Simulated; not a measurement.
## Run report: Ra, atomic calculation

Atomic radium (Ra) in the configuration [Rn] 7s2. Computed at this level: non-relativistic Kohn-Sham, exchange-only PBE, spin-polarised, spherical densities, point nucleus (the in-house radial solver).

## Input
```
Z 88
configuration [Rn] 7s2
relativity non-relativistic
functional pbe,
spin polarised
nucleus point
```

Energies in input and log are in hartree, lengths in bohr.

## Log
```
1s      1   1.0000       -3364.86128419
2s      1   1.0000        -577.34908760
2p      1   3.0000        -557.61234342
3s      1   1.0000        -142.64651590
3p      1   3.0000        -133.09694230
3d      1   5.0000        -115.26293090
4s      1   1.0000         -34.51875949
4p      1   3.0000         -30.19556011
4d      1   5.0000         -22.16377293
4f      1   7.0000         -11.11972774
5s      1   1.0000          -7.09950990
5p      1   3.0000          -5.50421799
5d      1   5.0000          -2.77390304
6s      1   1.0000          -1.00888459
6p      1   3.0000          -0.59557800
7s      1   1.0000          -0.08935128
1s      2   1.0000       -3364.86128419
2s      2   1.0000        -577.34908760
2p      2   3.0000        -557.61234342
3s      2   1.0000        -142.64651590
3p      2   3.0000        -133.09694230
3d      2   5.0000        -115.26293090
4s      2   1.0000         -34.51875949
4p      2   3.0000         -30.19556011
4d      2   5.0000         -22.16377293
4f      2   7.0000         -11.11972774
5s      2   1.0000          -7.09950990
5p      2   3.0000          -5.50421799
5d      2   5.0000          -2.77390304
6s      2   1.0000          -1.00888459
6p      2   3.0000          -0.59557800
7s      2   1.0000          -0.08935128
Etot -23092.748997621035
Ekin 23092.74899508632
Encl -54828.600582187966
Eh 9042.844841165112
Exc -399.74225168449834
err 1.2562560629609159e-08
it 13
```

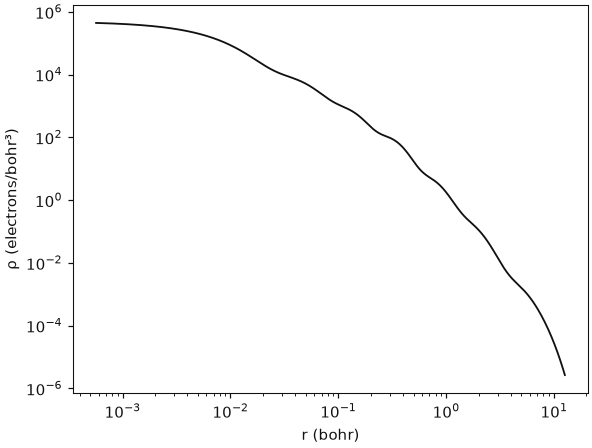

**Figure 1.** The electron density ρ(r) on a logarithmic scale. The density falls from 440000 electrons/bohr³ at the inner end (r = 0.00057 bohr) to 0.001 at r = 5.67 bohr, a common measure of the size of an atom or ion. The highest occupied orbital, 7s (⟨r⟩ = 5.39 bohr, −2.43 eV), is also the most diffuse and sets the fall-off far out: over the last part drawn ln ρ falls by 0.90 per bohr, against 2√(−2ε) = 0.85 for the pure exponential. At the nucleus d ln ρ/dr is −180 per bohr, near the cusp value −2Z = −176. The steps in the slope mark the shells; the radial density has its minima at 0.022, 0.089 and 0.24 bohr.

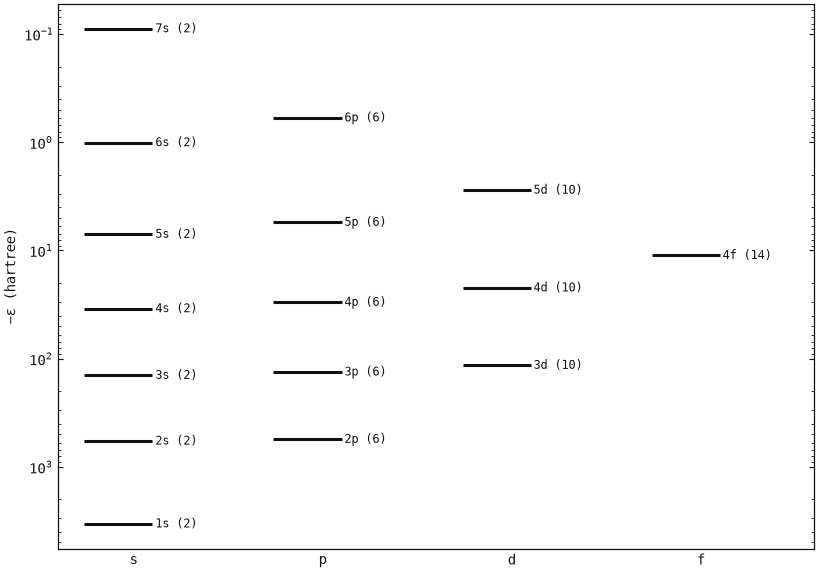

**Figure 2.** All occupied levels, on a logarithmic scale of binding energy, are drawn (occupations in brackets). The highest occupied level is 7s at −0.0894 hartree. The highest 5 occupied levels, from the top down, are 7s (−0.0894 hartree), 6p (−0.596 hartree), 6s (−1.01 hartree), 5d (−2.77 hartree), 5p (−5.50 hartree).

## Key numbers

| quantity | value |
| --- | --- |
| outcome | converged |
| total energy | −23092.7490 hartree |
| kinetic energy | 23092.7490 hartree |
| electron–nucleus energy | −54828.6006 hartree |
| Hartree energy | 9042.8448 hartree |
| exchange–correlation energy | −399.742252 hartree |
| radius at density 0.001 e/bohr³ | 5.67 bohr |
| SCF iterations | 13 |
| hardware | 1 CPU thread, shared host |

## Remarks

Relativity is left out, which matters for an atom this heavy.

Cost: the run behind this needed 0.32 s (wall time) on one thread (processor not recorded).
